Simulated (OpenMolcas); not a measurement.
Single-point calculation of AlH2F

The run: single-point calculation of AlH2F, SMILES [H][Al]([H])[F]. Method and program: CASSCF/STO-3G (OpenMolcas 26.06).

A bond length was changed on purpose from its optimised value.

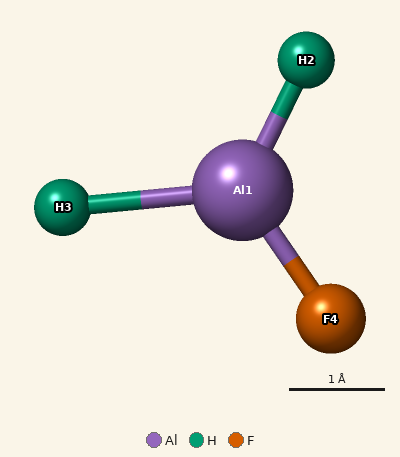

The structure (ball-and-stick view, seen on its broad side; atoms are numbered from 1 in the order of the input). Sticks mark near contacts. Bond lengths as drawn: Al–F 1.64 Å and Al–H 1.53 to 1.91 Å.

### Input file
```
* AlFH2 CASSCF
&GATEWAY
BasLib=$CurrDir
Coord=geom.xyz
Basis=STO-3G
Group=NoSym
&SEWARD
&RASSCF
FileOrb=$CurrDir/step1.ScfOrb
Spin=1
Nactel=2 0 0
Inactive=11
Ras2=2
OrbListing=Nothing
OrbAppear=Compact
```

### File geom.xyz
```
4

Al     0.209251    -0.298862     0.006030
H      1.736561    -0.349412     0.019170
H     -0.738990     1.358820    -0.019420
F     -0.637869    -1.705172     0.009490
```

Run on 1 thread of Arm Neoverse V1, 24 GiB of memory available, shared host.

Command:
```bash
export MOLCAS_MEM=1860
pymolcas step2.input > step2.log
```

### The program's output
```
--- Start Module: gateway ---

                                              &GATEWAY

                       available to each process: 1.9 GB of memory, 1 thread

 Basis Set     1 Label: AL.STO-3G
 Basis set is read from library:.
 basistype.tbl is not found

 Basis Set     2 Label: H.STO-3G
 Basis set is read from library:.
 basistype.tbl is not found

 Basis Set     3 Label: F.STO-3G
 Basis set is read from library:.
 basistype.tbl is not found

++    Symmetry information:
      ---------------------

                    Character Table for C1

                             E
                    a        1  x, y, xy, Rz, z, xz, Ry, yz, Rx, I
--

++    Basis set information:
      ----------------------

      Basis set label: AL.STO-3G.........

      Electronic valence basis set:
      ------------------
      Associated Effective Charge  13.000000 au
      Associated Actual Charge     13.000000 au
      Nuclear Model: Point charge

      Shell  nPrim  nBasis  Cartesian Spherical Contaminant
         s       9       3        X
         p       6       2        X

      Basis set label: H.STO-3G.........

      Electronic valence basis set:
      ------------------
      Associated Effective Charge   1.000000 au
      Associated Actual Charge      1.000000 au
      Nuclear Model: Point charge

      Shell  nPrim  nBasis  Cartesian Spherical Contaminant
         s       3       1        X

      Basis set label: F.STO-3G.........

      Electronic valence basis set:
      ------------------
      Associated Effective Charge   9.000000 au
      Associated Actual Charge      9.000000 au
      Nuclear Model: Point charge

      Shell  nPrim  nBasis  Cartesian Spherical Contaminant
         s       6       2        X
         p       3       1        X
--

++    Molecular structure info:
      -------------------------

                    ************************************************
                    **** Cartesian Coordinates / bohr, angstrom ****
                    ************************************************

     Center  Label                x              y              z                     x              y              z
        1      AL1              0.395427      -0.564767       0.011395              0.209251      -0.298862       0.006030
        2      H2               3.281625      -0.660293       0.036226              1.736561      -0.349412       0.019170
        3      H3              -1.396489       2.567798      -0.036698             -0.738990       1.358820      -0.019420
        4      F4              -1.205398      -3.222308       0.017934             -0.637869      -1.705172       0.009490

                    ***************************************
                    *    InterNuclear Distances / bohr    *
                    ***************************************

               1 AL1           2 H2            3 H3            4 F4
    1 AL1      0.000000
    2 H2       2.887885        0.000000
    3 H3       3.609188        5.684244        0.000000
    4 F4       3.102452        5.166975        5.793516        0.000000

                    *******************************************
                    *    InterNuclear Distances / angstrom    *
                    *******************************************

               1 AL1           2 H2            3 H3            4 F4
    1 AL1      0.000000
    2 H2       1.528203        0.000000
    3 H3       1.909900        3.007972        0.000000
    4 F4       1.641747        2.734245        3.065797        0.000000
--

            Nuclear Potential Energy             49.28681217 au

--- Stop Module: gateway /rc=_RC_ALL_IS_WELL_ ---

--- Start Module: seward ---

                                              &SEWARD

                       available to each process: 1.9 GB of memory, 1 thread

               SEWARD will generate:
                  Multipole Moment integrals up to order  2
                  Kinetic Energy integrals
                  Nuclear Attraction integrals (point charge)
                  One-Electron Hamiltonian integrals
                  Velocity integrals
                  Orbital angular momentum around ( -0.2153  -1.5529   0.0135 )
                  Velocity quadrupole around ( -0.2153  -1.5529   0.0135 )
                  Two-Electron Repulsion integrals

                   Integrals are discarded if absolute value <: 1.00E-14
                   Integral cutoff threshold is set to       <: 1.00E-16

            Nuclear Potential Energy             49.28681217 au

      Basis set specifications :
      Symmetry species         a
      Basis functions           16

--- Stop Module: seward /rc=_RC_ALL_IS_WELL_ ---

--- Start Module: rasscf ---

                                              &RASSCF

                       available to each process: 1.9 GB of memory, 1 thread

      Header of the ONEINT file:
      --------------------------

      OrdInt status: non-squared

      Cartesian coordinates in angstrom:
      -----------------------------------------------------
      No.  Label        X            Y            Z
      -----------------------------------------------------
       1   AL1        0.20925100  -0.29886200   0.00603000
       2   H2         1.73656100  -0.34941200   0.01917000
       3   H3        -0.73899000   1.35882000  -0.01942000
       4   F4        -0.63786900  -1.70517200   0.00949000
      -----------------------------------------------------
      Nuclear repulsion energy =   49.28681217

++    Wave function specifications:
      -----------------------------

      Number of closed shell electrons          22
      Number of electrons in active shells       2
      Max number of holes in RAS1 space          0
      Max nr of electrons in RAS3 space          0
      Number of inactive orbitals               11
      Number of active orbitals                  2
      Number of secondary orbitals               3
      Spin quantum number                      0.0
      State symmetry                             1
--

++    Orbital specifications:
      -----------------------

      Symmetry species                           1
                                                 a
      Frozen orbitals                            0
      Inactive orbitals                         11
      Active orbitals                            2
      RAS1 orbitals                              0
      RAS2 orbitals                              2
      RAS3 orbitals                              0
      Secondary orbitals                         3
      Deleted orbitals                           0
      Number of basis functions                 16
--

++    CI expansion specifications:
      ----------------------------

      Number of CSFs                             3
      Number of spin combinations                3
      Number of determinants                     4
      Number of root(s) required                 1
      Root chosen for geometry opt.              1
      CI root used                               1

      highest root included in the CI            1
      max. size of the explicit Hamiltonian      3
--

++    Optimization specifications:
      ----------------------------

      RASSCF algorithm: Conventional
      Maximum number of macro iterations       200
      Maximum number of SX iterations          100
      Threshold for RASSCF energy            1.000E-08
      Threshold for max MO rotation          1.000E-01
      Threshold for max BLB element          1.000E-04
      Level shift parameter                  5.000E-01
      Make Quasi-Newton update
--

      The MO-coefficients are taken from the file:
      step1.ScfOrb
      Title: SCF orbitals

      Total molecular charge    0.00

      ************************************************************************************************************************
      *                                            Wave function control section                                             *
      ************************************************************************************************************************

                                         RASSCF iterations: Energy and convergence statistics
                                         ----------------------------------------------------

          iter iter root      energy       change     param      element    value   shift minimum  type update hh:mm:ss
 Nr of preliminary CI iterations:   1
        1   1    7    1  -338.17624800    0.00E+00   2.86E-01*  12  14 1  2.41E-04*  0.00   0.00    SX    NO    0:00:00
        2   1    7    1  -338.17647807   -2.30E-04*  4.67E-01*  12  14 1  6.07E-04*  0.00   0.00    SX    NO    0:00:00
        3   1    8    1  -338.17931551   -2.84E-03* -4.34E-01*  13  14 1  4.05E-03*  0.00   0.00    SX    NO    0:00:00
        4   1   12    1  -338.18664398   -7.33E-03* -2.51E-01*  13  14 1  7.93E-03*  0.00   0.00    SX    NO    0:00:00
        5   1   11    1  -338.19692238   -1.03E-02* -1.65E-01*   8  12 1 -9.82E-03*  0.00   2.24    LS   YES    0:00:00
        6   1    9    1  -338.20224822   -5.33E-03* -1.05E-01*  12  14 1  7.65E-03*  0.00   1.51    QN   YES    0:00:00
        7   1    7    1  -338.20390008   -1.65E-03*  2.94E-02   12  14 1  7.41E-03*  0.00   1.17    QN   YES    0:00:00
        8   1    6    1  -338.20413161   -2.32E-04* -1.30E-02   12  14 1  2.65E-03*  0.00   1.39    QN   YES    0:00:00
        9   1    6    1  -338.20416833   -3.67E-05*  2.28E-03   10  13 1 -5.43E-04*  0.00   1.14    QN   YES    0:00:00
       10   1    5    1  -338.20417064   -2.31E-06*  1.35E-03    8  13 1  2.31E-04*  0.00   1.39    QN   YES    0:00:00
       11   1    5    1  -338.20417105   -4.17E-07*  2.89E-04   10  15 1  6.79E-05   0.00   1.16    QN   YES    0:00:00
       12   1    4    1  -338.20417108   -3.00E-08*  9.31E-05   10  13 1  1.85E-05   0.00   1.28    QN   YES    0:00:00
       13   1    4    1  -338.20417109   -3.46E-09   2.12E-05   12  15 1 -5.80E-06   0.00   1.15    QN   YES    0:00:00
      Convergence after 13 iterations
       14   1    4    1  -338.20417109   -1.96E-10   2.12E-05   10  15 1 -1.55E-06   0.00   1.15    QN   YES    0:00:00

      ************************************************************************************************************************
                                                      Wave function printout:
                       occupation of active orbitals, and spin coupling of open shells (u,d: Spin up or down)
      ************************************************************************************************************************

      Note: transformation to natural orbitals
      has been made, which may change the order of the CSFs.

      printout of CI-coefficients larger than  0.05 for root  1
      energy=    -338.204171
      conf/sym  11     Coeff  Weight
             1  20   0.98335 0.96699
             3  02  -0.18170 0.03301

      Natural orbitals and occupation numbers for root  1
      sym 1:   1.933970   0.066030

      ************************************************************************************************************************
      *                                                    Final results                                                     *
      ************************************************************************************************************************

++    Final optimization conditions:
      ------------------------------

      Average CI energy                            -338.20417109
      RASSCF energy for state  1                   -338.20417109
      Super-CI energy                                -0.00000000
      RASSCF energy change                           -0.00000000
      Max change in MO coefficients              -2.285E-05
      Max non-diagonal density matrix element     2.119E-05
      Maximum BLB matrix element                 -1.550E-06
      (orbital pair  10,  15 in symmetry   1)
      Norm of electronic gradient            3.340E-06
--

      Final state energy(ies):
      ------------------------

::    RASSCF root number  1 Total energy:   -338.20417109
      Von Neumann Entropy (Root   1) =  0.20929

      Mulliken population analysis for root number:  1
      -----------------------------------------------

++    Molecular charges:
      ------------------

      Mulliken charges per centre
      ---------------------------

                AL1     H2      H3      F4
      Total   12.1156  1.2744  1.2288  9.3812

      N-E      0.8844 -0.2744 -0.2288 -0.3812

      Total electronic charge=   24.000000

      Total            charge=   -0.000000
--

      Expectation values of various properties for root number:  1
      -----------------------------------------------------------

++    Molecular properties:
      ---------------------

      Charge (e):
                      =   -0.0000
      Dipole Moment (debye):
      Origin of the operator (angstrom)=   -0.1139   -0.8218    0.0071
                   X=  4.6930E-01               Y=  4.4558E-01               Z=  8.4356E-03           Total=  6.4720E-01
      Quadrupole Moment (debye*angstrom):
      Origin of the operator (angstrom)=   -0.1139   -0.8218    0.0071
                  XX= -1.8319E+01              XY= -2.9701E-01              XZ= -5.4525E-02              YY= -1.9415E+01
                  YZ=  6.7600E-02              ZZ= -1.1929E+01
      In traceless form (debye*angstrom)
                  XX= -2.6472E+00              XY= -4.4552E-01              XZ= -8.1788E-02              YY= -4.2914E+00
                  YZ=  1.0140E-01              ZZ=  6.9386E+00
--

      Average orbitals are written to the RASORB file
      Natural orbitals for root   1 are written to the RASORB.1 file
      Spin density orbitals for root   1 are written to the SPDORB.1 file

--- Stop Module: rasscf /rc=_RC_ALL_IS_WELL_ ---

.##################.
.# Happy landing! #.
.##################.

    Timing: Wall=1.52 User=1.10 System=0.41
```

### Summary

```json
{"quantity": "outcome", "value": "converged"}
{"quantity": "total energy", "value": "−338.204171 hartree"}
{"quantity": "CASSCF energy", "value": "−338.204171 hartree"}
{"quantity": "basis functions", "value": "16"}
{"quantity": "wall time", "value": "1.8 s"}
{"quantity": "peak memory", "value": "0.37 GiB"}
```

The record of the run, not the program, notes: an active orbital turned away from the chosen space.
